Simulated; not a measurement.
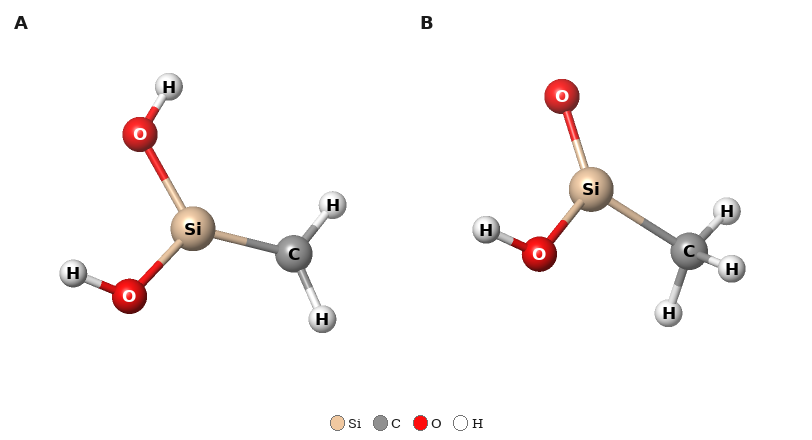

2 stationary structures of one formula. Geometries: PBE0-D4/def2-TZVP. Electronic energies: CCSD(T)/CBS (MP2 limit from def2-TZVPP and def2-QZVPP plus CCSD(T) − MP2), without zero-point energy. Each is one conformer, not always the lowest.

Which structure is the most stable?

Answer. B is lowest (Cs, a minimum); A lies 0.945 eV above it (Cs, a minimum).

Give E(B) − E(A) in eV at these levels too: PBE-D4/def2-TZVPP; ωB97M-V/def2-TZVPP; SPW92 (LDA)/def2-TZVPP; RHF-CCSD(T) (frozen core)/def2-TZVPP; CAM-B3LYP-D4/def2-TZVPP; B3LYP-D4/def2-TZVPP; PBE0-D4/def2-TZVP; r2SCAN-D4/def2-TZVPP.

```tsv
level	E(B) − E(A) (eV)
PBE-D4/def2-TZVPP	−1.017
ωB97M-V/def2-TZVPP	−0.947
SPW92 (LDA)/def2-TZVPP	−0.910
RHF-CCSD(T) (frozen core)/def2-TZVPP	−0.965
CAM-B3LYP-D4/def2-TZVPP	−0.964
B3LYP-D4/def2-TZVPP	−0.980
PBE0-D4/def2-TZVP	−0.972
r2SCAN-D4/def2-TZVPP	−0.980
```

Cost: 16 of the runs behind this (inputs of 8 atoms) took 0.75 to 57 s of wall time each (median 2.2 s), on 4 threads of Arm Neoverse V1. The hosts were shared, and the program was a development build.
